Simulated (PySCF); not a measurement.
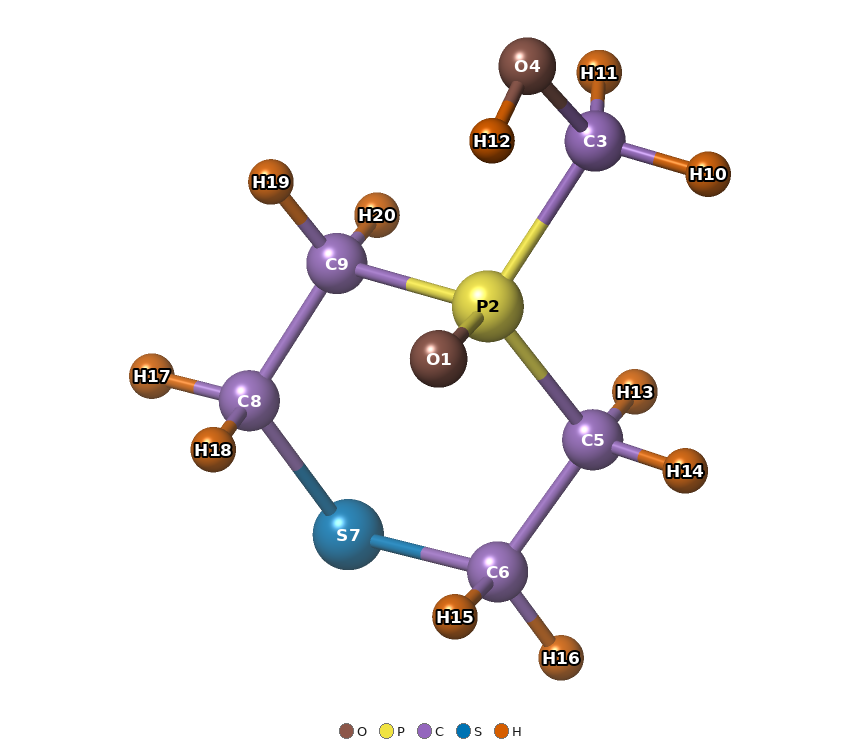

The geometry was computed by an optimisation with PBE0-D3(BJ)/def2-SVP. No frequency run is at hand to confirm it as a minimum. Method: GIAO PBE0/pcSseg-1 NMR shielding, non-relativistic, gas phase (PySCF 2.14.0), and the same with a continuum solvent (IEF-PCM, Bondi radii x 1.2, gas-phase geometry).

How do dipole (D), HOMO–LUMO gap (eV), σ(O1) (ppm), σ(S7) (ppm), σ(O4) (ppm) change in chloroform (ε = 4.7), acetone (ε = 20.5)?

```tsv
medium	dipole (D)	HOMO–LUMO gap (eV)	σ(O1) (ppm)	σ(S7) (ppm)	σ(O4) (ppm)
gas phase	2.97	7.57	264.8	493.4	339.4
chloroform	3.69	7.66	277.2	504.7	344.0
acetone	4.01	7.69	281.1	508.4	345.4
```

Timing: 3 timed runs behind this (PBE0/pcSseg-1 NMR shielding; inputs of 20 atoms) took 76 to 95 s of wall time each, on one thread (processor not recorded).
